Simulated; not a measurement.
```
V Y
1.0
     3.61524    0.00000    0.00000
     0.00000    3.61524    0.00000
     0.00000    0.00000    3.61644
V Y
1 1
Direct
  0.00000 0.00000 0.00000
  0.50000 0.50000 0.50000
```

Space group Pm-3m (the run itself found P4/mmm); started from the CuAu (L1_0) prototype, which need not be the ambient phase; spin-polarised.

Theory: DFT r2SCAN, scalar-relativistic, plane waves, PAW.

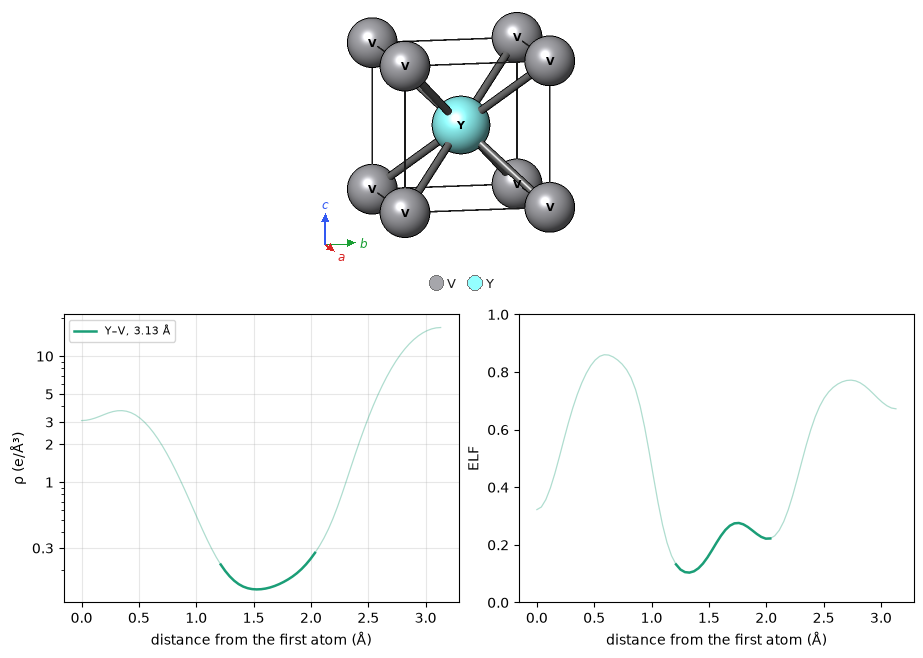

YV. Valence charge density (pseudo) and electron localisation function along straight lines between neighbouring atoms. Thin, pale parts lie inside the atomic spheres. The structure is drawn too.

In a PAW calculation such maps are meaningful between the atoms, not at the nuclei.

What can be read from the curves?

Y–V (3.13 Å): ρ is about 0.14 e/Å³ halfway; the ELF is about 0.20 at the midpoint; no shared electron pair shows on this line.

Timing: the r2SCAN single point behind this (2 atoms in its input) took 41 s of wall time on one thread of Intel Xeon 6975P-C (Granite Rapids), with a peak memory of 0.7 GiB. The host was shared with other jobs. The program was a development build.
